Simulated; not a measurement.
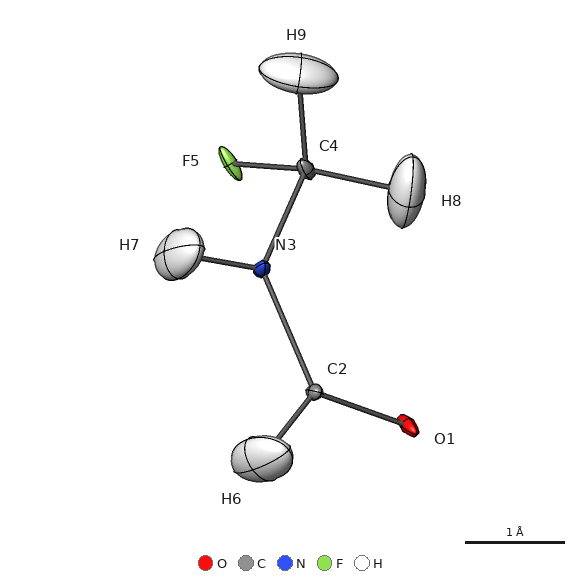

Displacement ellipsoids at the 50 % level, enlarged 1.5 times, from the internal vibrations of the free molecule (harmonic, no overall translation or rotation; no half-axis is drawn under 0.075 Å). Vibrations computed with RKS PBE0-D4/def2-TZVP. Temperature: 100 K.

### Which atom has the largest mean-square displacement?

H8, with U_eq = 0.0182 Å².

### Does H7 move more along its bond or across it?

Across it: the root-mean-square amplitude is 0.077 Å along the bond and up to 0.179 Å across, since bending and torsion are softer than stretching.

Give the displacement parameters, one line for each set of equivalent atoms.

```tsv
atom	U_eq (Å²)	rms amplitudes (Å)
O1	0.0027	0.019, 0.035, 0.082
C2	0.0015	0.026, 0.036, 0.050
N3	0.0021	0.029, 0.036, 0.064
C4	0.0020	0.035, 0.036, 0.060
F5	0.0029	0.020, 0.032, 0.086
H6	0.0174	0.080, 0.110, 0.184
H7	0.0168	0.076, 0.112, 0.179
H8	0.0182	0.080, 0.120, 0.184
H9	0.0167	0.082, 0.112, 0.175
```

A run of the PBE0-D4/def2-TZVP vibrational analysis behind this (9 atoms in its input) took 2 min of wall time on 2 threads of AMD EPYC 7B13. Launch command: `dft run in.yaml --threads 2 --pin off --events-out ev --progress --plain --max-ram 4352MiB`. The host was shared, so the time is rough. The program was a development build.
